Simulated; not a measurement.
## Run report: BrCl, single-point calculation

System: BrCl.
Method: BHLYP/def2-SVPD, RKS, dispersion D4.

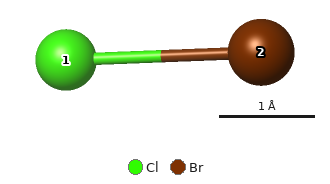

Fig. 1: The structure (ball-and-stick view, seen at an oblique angle; atoms are numbered from 1 in the order of the input). Bond lengths as drawn: Br–Cl 2.13 Å.

### Input file
```yaml
crystal:
  periodic: [false, false, false]
  atoms:
    - symbol: Cl
      position_ang: [0.028760, -1.232640, 1.901740]
    - symbol: Br
      position_ang: [0.598360, -1.941960, -0.024520]
basis:
  gaussian:
    orbitals: def2-SVPD
total_charge: 0
magnetization:
  spin_polarized: false
  initial_magnetization: 0
hamiltonian:
  xc: {name: BHLYP}
  dispersion: d4
```

Run on 1 thread of Intel Xeon @ 2.70GHz, 189 GiB of memory available, shared host.

Launch command:
```bash
dft run run.yaml --threads 1 --pin off --max-ram 2610MiB --events-out events.jsonl --progress --plain --runs-dir runs
```

### What the program printed
```
Functional definition: BHLYP
  name "BHLYP"
  parameter a = 0.5
  exchange = (1 - a)*b88_x + a*exact_x
  correlation = lyp_c
638 factors; integrals over basis functions are off by at most 7.4e-4 eV
mean field evaluation 1: about -82555.5047 eV, gradient 8.2e0 eV
mean field evaluation 2: about -82555.5923 eV, gradient 6.0e0 eV
mean field evaluation 4: about -82555.6720 eV, gradient 3.8e-1 eV
mean field evaluation 8: about -82555.7268 eV, gradient 7.1e-3 eV
mean field -82555.72676550 eV, -3033.8670003507 hartree, gradient 5.1e-5 eV, S^2 0.000000; 0 other end points of the search recorded, 0 dependent functions left out
reference -82555.72690595 eV, -3033.8670055120 hartree; 26, 26 occupied and 42, 42 virtual orbitals, 638 factors
Total energy: -82555.78011375 eV, -3033.8689608626 hartree
```

### Key numbers

- outcome: converged
- total energy: −3033.868961 hartree
- SCF energy: −3033.867006 hartree
- dispersion energy: −0.001955 hartree
- basis functions: 68
- SCF solution under orbital rotations: stable
- wall time: 1.2 s
- peak memory: 0.13 GiB
